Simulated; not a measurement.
# SnGeF: single-point calculation (part 1 of 3)

System: SnGeF (slab, 3 atoms in the cell).
Method: DFT PBE+D3(BJ), scalar-relativistic, plane waves, PAW, PAW set soft_1, spin-polarised.

Figures and captions count atoms from 1; the log counts them from 0 in places.

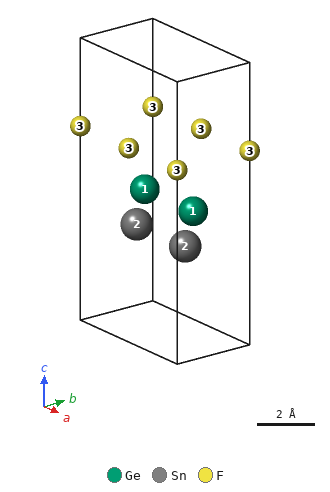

Fig. 1: The structure as given in the input (ball-and-stick view of the 2 × 1 repeat of the cell, with the vacuum cut short, seen slightly off an axis; atoms are numbered from 1 in the order of the input). An atom can appear more than once, as a periodic image.

Input file:
```yaml
crystal:
  lattice:
    - [4.33840657, 0.0, 0.0]
    - [-2.169203285, 3.7571703016, 0.0]
    - [0.0, 0.0, 18.077093688]
  atoms:
    - { symbol: Ge, position: [0.3333333333, 0.6666666667, 0.2642622631] }
    - { symbol: Sn, position: [0.6666666667, 0.3333333333, 0.2212745073] }
    - { symbol: F, position: [1.0, 1.0, 0.4025588302], spin: 1.0 }
basis:
  ecutwfc: 420
kpoints:
  mp_grid: { grid: [6, 6, 1] }
hamiltonian:
  xc: pbe
  pseudopotentials: { kind: paw, paw: { folder: soft_1 } }
  dispersion: d3bj
scf:
  occupations: { method: gaussian, width: 0.05 }
output:
  forces: true
  eigenvalues: true
  populations: true
magnetization:
  spin_polarized: true
efield:
  axis: 3
  dipole_correction: true
  ramp_width: 0.04
```

Command:
```bash
dft run input.yaml --threads 1 --pin off --max-ram 3072MiB --backend cpu --events-out ev --progress --plain --runs-dir out
```

What the program printed:
```
Engine: dft, aarch64-unknown-linux-gnu
Pseudopotentials: kind: paw
Pseudopotential: Ge, paw, valence charge 14, recommended cutoff 420 eV (normal), [file]
Pseudopotential: Sn, paw, valence charge 14, recommended cutoff 420 eV (normal), [file]
Pseudopotential: F, paw, valence charge 7, recommended cutoff 420 eV (normal), [file]
Functional definition: PBE
  parameter kappa = 0.804
  parameter beta = 0.06672455060314922
  exchange = pbe_x(kappa = kappa, mu = beta*pi^2/3)
  correlation = pbe_c(beta = beta)
Crystal: 3 atoms, lattice volume = 294.659 Å³
Basis set: ecut = 420 eV, 5779 PW (Γ), exchange–correlation on 60×60×250 points (8 copies of the dense FFT grid, shifted against one another)
Bands: 22, of which v1, the nominal top of the filled ones, is band 18 counted from 1 (17 counted from 0)
Symmetry: 6 space group operations
k-points: 7 of 36 (time reversal used)
Non-local potential: Ge, projectors of the file, l = 0: 2, l = 1: 2, l = 2: 3, l = 3: 1
Non-local potential: Sn, projectors of the file, l = 0: 2, l = 1: 2, l = 2: 2, l = 3: 1
Non-local potential: F, projectors of the file, l = 0: 2, l = 1: 2, l = 2: 1
PAW form: soft (Blöchl's): semilocal exchange-correlation on the pseudo side does not see the compensation charge
PAW one-centre angular grid: Ge, 590 points (default); XC on 64 Gauss nodes
PAW one-centre angular grid: Sn, 590 points (default); XC on 64 Gauss nodes
PAW one-centre angular grid: F, 110 points (default); XC on 64 Gauss nodes
Starting moments: Σ|m| = 1 μB on 1 of 3 sites
Initial wavefunctions: pseudopotential atomic-orbital guess
Functional: x = pbe(κ = 0.804, μ = 0.2195149727645171), c = pbe(β = 0.06672455060314922)
```

Run time: the PBE+D3(BJ) single point behind this (3 atoms in its input) took 20 s of wall time on one thread of Arm Neoverse V2, with a peak memory of 0.45 GiB. The host was shared with other jobs. The program was a development build.
